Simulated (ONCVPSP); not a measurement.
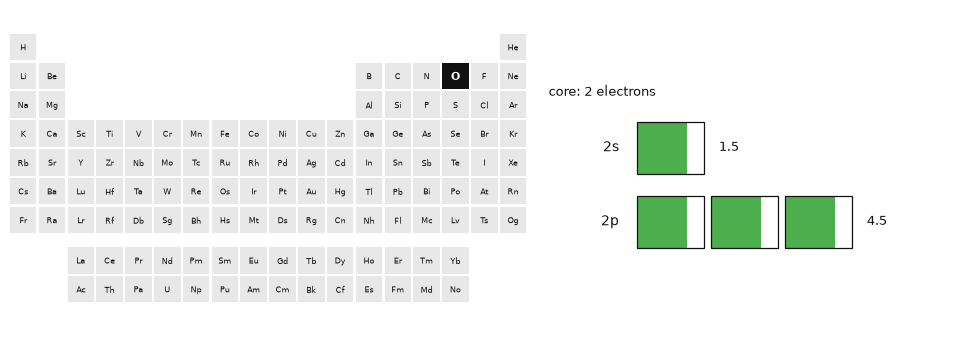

Figure 1. Left, the place of oxygen in the periodic table; right, the valence shells of the reference configuration: a box for each of the 2l + 1 orbitals, shaded by the share of the shell that is filled, with the electron count at the right.

## Pseudopotential generation for O

Oxygen (O, Z = 8), core [He], reference valence 2s1.5 2p4.5, valence charge 6. Computed at this level: ONCV potential, LDA (Perdew-Wang 92), scalar-relativistic, made with ONCVPSP 4.0.1.

Key numbers:

- outcome: generated
- cutoffs needed: 88 Ha and 170 Ha (the cutoffs at which the residual kinetic energy of the hardest occupied pseudo-wave falls to 1 and 0.1 mHa per electron)
- ghost test: no bound ghost flagged; no localised positive-energy state flagged (flags above 300 eV left out)
- largest excitation error: +58 meV (all-electron minus pseudo) for 2s2 2p2, out of 4 test configurations
- rms error of d²Exc/dni dnj: 2.73 mHa without and 0.99 mHa with the model core
- range over which the phases arctan(r R′/R) at the test radius agree within 0.05 rad (a looser test near the poles than one of phase shifts): s: over the whole range computed; p: over the whole range computed; d: not judged, local potential alone; f: not judged, local potential alone
- hardware: 1 CPU thread, shared host
- wall time: 2.1 s

The input:
```
# ATOM AND REFERENCE CONFIGURATION
# atsym  z   nc   nv     iexc    psfile
  O 8.00    1    2  -001012      upf
#
#   n    l    f
    1    0    2.00
    2    0    1.50
    2    1    4.50
#
# PSEUDOPOTENTIAL AND OPTIMIZATION
# lmax
    1
#
#   l,   rc,      ep,       ncon, nbas, qcut
    0    0.65    0.00    4    7    8.00
    1    1.05    0.00    5    8    8.80
#
# LOCAL POTENTIAL
# lloc, lpopt,  rc(5),   dvloc0
    4    5    0.60    2.00
#
# VANDERBILT-KLEINMAN-BYLANDER PROJECTORs
# l, nproj, debl
    0    2    3.10
    1    2    1.60
#
# MODEL CORE CHARGE
# icmod, fcfact, rcfact
    1    0.40    0.00
#
# LOG DERIVATIVE ANALYSIS
# epsh1, epsh2, depsh
   -2.00    5.00    0.02
#
# OUTPUT GRID
# rlmax, drl
    6.00    0.01
#
# TEST CONFIGURATIONS
# ncnf
    4
# nvcnf
#   n    l    f
    2
    2    0    2.00
    2    1    4.00
#
    2
    2    0    2.00
    2    1    3.00
#
    2
    2    0    2.00
    2    1    2.00
#
    2
    2    0    2.00
    2    1    3.50
#
```

Run as:
```bash
oncvpsp.x < O.dat > O.out
```

Output (extracts):
```
ONCVPSP  (Optimized Norm-Conservinng Vanderbilt PSeudopotential)
scalar-relativistic version 4.0.1

#   n    l    f        energy (Ha)
    1    0    2.00    -1.8785369E+01
    2    0    1.50    -8.8146695E-01
    2    1    4.50    -3.4545245E-01

Reference configufation results
  iterations    19
  all-electron total energy (Ha)   -7.42585932D+01

Begin loop to  construct optimized pseudo wave functions
and semi-local pseudopoentials for all angular momenta

   Wellstate for l =  0  n =  4
     eigenvalue =   2.2185
     asymptotic potential =   2.7185
     half-point radius =  3.0717

Calculating optimized projector #   1

 for l=   0

    Fraction of norm inside rc  0.146672
    Optimizing pswf for qcut=   8.03 a_B^-1,  ecut=  32.26 Ha
    Residual kinetic energy error=  4.06D-03 Ha

    Energy error per electron        Cutoff
         Ha          eV             Ha
         0.01000     0.27211       26.99
         0.00100     0.02721       61.28
         0.00010     0.00272      170.38
         0.00001     0.00027      301.25

Calculating optimized projector #   2

 for l=   0

    Fraction of norm inside rc  0.032694
    Optimizing pswf for qcut=   8.03 a_B^-1,  ecut=  32.26 Ha
    Residual kinetic energy error=  5.32D-03 Ha

    Energy error per electron        Cutoff
         Ha          eV             Ha
         0.01000     0.27211       23.90
         0.00100     0.02721      173.76
         0.00010     0.00272      377.02
         0.00001     0.00027      434.55

   Wellstate for l =  1  n =  3
     eigenvalue =   1.2545
     asymptotic potential =   1.7545
     half-point radius =  2.4786

Calculating optimized projector #   1

 for l=   1

    Fraction of norm inside rc  0.466978
    Optimizing pswf for qcut=   8.80 a_B^-1,  ecut=  38.72 Ha
    Residual kinetic energy error=  4.73D-03 Ha

    Energy error per electron        Cutoff
         Ha          eV             Ha
         0.01000     0.27211       34.18
         0.00100     0.02721       88.26
         0.00010     0.00272      163.79
         0.00001     0.00027      186.79

Calculating optimized projector #   2

 for l=   1

    Fraction of norm inside rc  0.160143
    Optimizing pswf for qcut=   8.80 a_B^-1,  ecut=  38.72 Ha
    Residual kinetic energy error=  4.14D-03 Ha

    Energy error per electron        Cutoff
         Ha          eV             Ha
         0.01000     0.27211       33.81
         0.00100     0.02721       46.28
         0.00010     0.00272       92.52
         0.00001     0.00027      162.38

Construct Vanderbilt / Kleinmman-Bylander projectors

B matrix Hermiticity error, ll=   0
   1   2   -1.3477E-04

  Orthonormal projector coefficients  3.6083E+02  8.7671E+00

B matrix Hermiticity error, ll=   1
   1   2    1.0000E-04

  Orthonormal projector coefficients -1.7151E+01 -2.8957E+00

Model core correction analysis
  based on d2Exc/dn_idn_j

d2excae - all-electron derivatives

   -3.253514D-02   -2.796804D-02
   -2.796907D-02   -2.711028D-02

d2excps - pseudofunction derivatives with no core correction

   -3.353330D-02   -3.101937D-02
   -3.101997D-02   -3.028839D-02

rms 2nd derivative error    2.725586E-03

Polynomial model core charge

d2excps - pseudofunction derivatives with core correction

   -3.216770D-02   -2.923533D-02
   -2.923616D-02   -2.785394D-02

rms 2nd derivative error    9.873673E-04

Pseudoatom total energy  -15.525797

Diagnostic tests using Vanderbilt-Kleinman-Bylander pseudopotentials
  1 or more projectors used as specified by nproj input data

   l    rcore       rmatch      e in        delta e   norm test  slope test

   0   0.6518857   0.6716784  -0.8814670  -0.0000003   1.0000552   1.0000337
   0   0.6518857   0.6716784   2.2185330   0.0001257   1.0003154   1.0003154

   1   1.0519859   1.0839265  -0.3454524  -0.0000073   1.0000398   1.0000572
   1   1.0519859   1.0839265   1.2545476  -0.0000049   1.0001493   1.0001493

 Testing for bound ghosts
   n   l    E NL Schr. Eq   E Basis Diag.   E Cutoff

   1   0       -0.881467       -0.609450    436.87

   2   1       -0.345460       -0.312162    272.40

 Testing for highly-localized positive-energy ghosts
       l    <radius>/rc     E Basis Diag.   E Cutoff

       0        0.648297      107.333138    436.87  WARNING - GHOST(+)

       0        0.535544      228.770324    436.87  WARNING - GHOST(+)

       0        0.559393      614.631467    436.87  WARNING - GHOST(+)

Test configuration 0

   n   l     f        eae           eps        diff
   1   0  2.0000  -18.78536850
   2   0  1.5000   -0.88146695   -0.88146724   -2.85D-07
   2   1  4.5000   -0.34545245   -0.34545972   -7.27D-06

    Total energies and differences
      AE_ref= -7.42585932D+01  AE_tst= -7.42585932D+01  dif=  0.00D+00
      PS_ref= -1.55257973D+01  PS_tst= -1.55257973D+01  dif=  8.88D-15
      PSP excitation error= -8.88D-15

Test configuration 1

   n   l     f        eae           eps        diff
   1   0  2.0000  -18.77404474
   2   0  2.0000   -0.87292515   -0.87324173   -3.17D-04
   2   1  4.0000   -0.33800406   -0.33785950    1.45D-04

    Total energies and differences
      AE_ref= -7.42585932D+01  AE_tst= -7.45263262D+01  dif= -2.68D-01
      PS_ref= -1.55257973D+01  PS_tst= -1.57936454D+01  dif= -2.68D-01
      PSP excitation error=  1.15D-04

Test configuration 2

   n   l     f        eae           eps        diff
   1   0  2.0000  -19.46682094
   2   0  2.0000   -1.44792827   -1.44821952   -2.91D-04
   2   1  3.0000   -0.90366975   -0.90288707    7.83D-04

    Total energies and differences
      AE_ref= -7.42585932D+01  AE_tst= -7.39168521D+01  dif=  3.42D-01
      PS_ref= -1.55257973D+01  PS_tst= -1.51845286D+01  dif=  3.41D-01
      PSP excitation error=  4.72D-04

Test configuration 3

   n   l     f        eae           eps        diff
   1   0  2.0000  -20.35414580
   2   0  2.0000   -2.13229951   -2.13177039    5.29D-04
   2   1  2.0000   -1.59331328   -1.59028744    3.03D-03

    Total energies and differences
      AE_ref= -7.42585932D+01  AE_tst= -7.26779270D+01  dif=  1.58D+00
      PS_ref= -1.55257973D+01  PS_tst= -1.39472638D+01  dif=  1.58D+00
      PSP excitation error=  2.13D-03

Test configuration 4

   n   l     f        eae           eps        diff
   1   0  2.0000  -19.09462715
   2   0  2.0000   -1.14502938   -1.14537572   -3.46D-04
   2   1  3.5000   -0.60385657   -0.60350773    3.49D-04

    Total energies and differences
      AE_ref= -7.42585932D+01  AE_tst= -7.42923811D+01  dif= -3.38D-02
      PS_ref= -1.55257973D+01  PS_tst= -1.55598038D+01  dif= -3.40D-02
      PSP excitation error=  2.19D-04
```

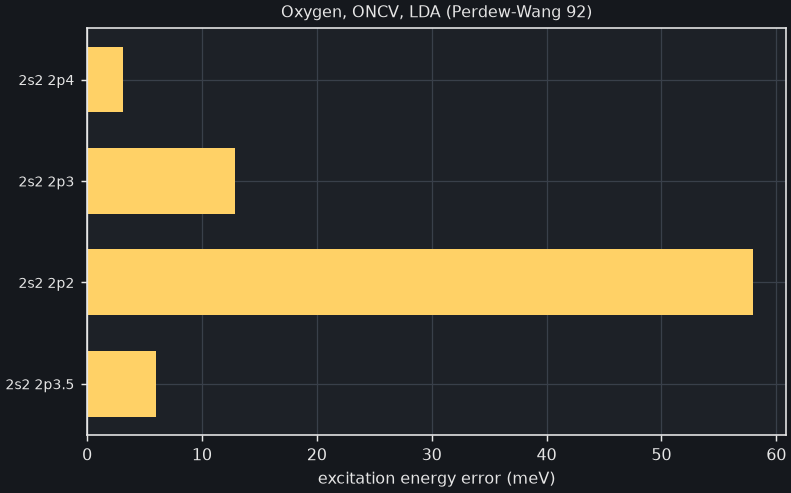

Figure 2. Errors, all-electron minus pseudo, of the energies of valence configurations relative to the unpolarised reference 2s1.5 2p4.5.

- Worst configuration: 2s2 2p2 (charge +2): the error is +58 meV on an all-electron energy of +43.01 eV relative to the reference, or 0.13 %.
- Errors in meV: 2s2 2p4: +3.1; 2s2 2p3: +13; 2s2 2p2: +58; 2s2 2p3.5: +6.0.

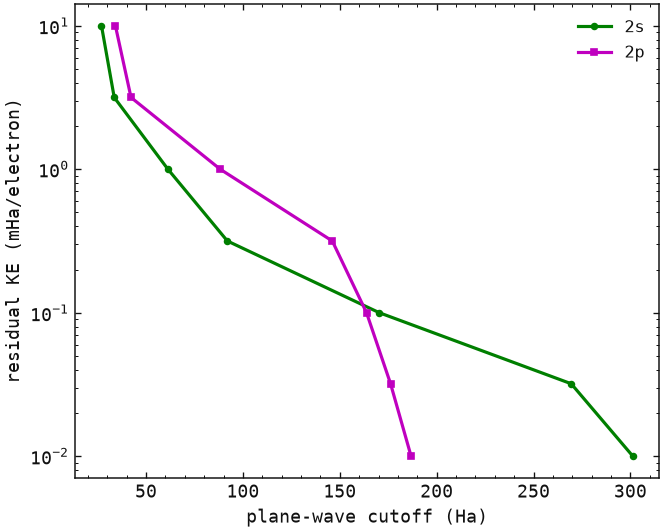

Figure 3. Residual kinetic energy of the pseudo-waves (the first of each channel, and further valence shells) beyond the plane-wave cutoff, as the generator prints it.

- Hardest wave at 1 mHa per electron: 2p, with rc = 1.05 bohr and qcut = 8.8 1/bohr. The optimisation minimises, but can't always remove, the kinetic energy above qcut²/2 = 38.7 Ha, and a larger rc would as a rule soften the wave at some cost in transferability.
- Cutoffs for 1 mHa per electron: 2p: 88 Ha; 2s: 61 Ha.
- Cutoffs for the occupied states: 88 Ha for 1 mHa and 170 Ha for 0.1 mHa per electron. The first is set by 2p.

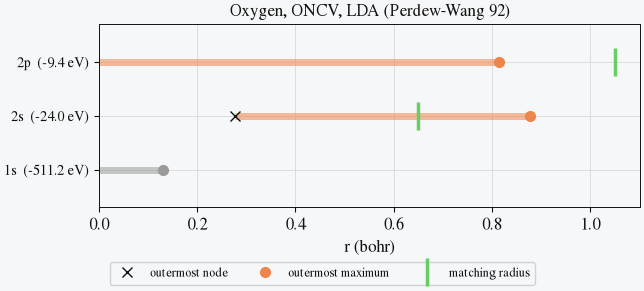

Figure 4. Outer shells of the all-electron reference atom: each bar runs from the outermost node (or the nucleus) to the outermost maximum of u(r); the tick is the radius chosen for the pseudo-wave. Shells without a tick have no pseudo-wave of their own. Levels, nodes and maxima are from ld1.x, scalar-relativistic.

- Radii against the shells: 2s: 0.65 bohr, between node and maximum; 2p: 1.05 bohr, outside the maximum.
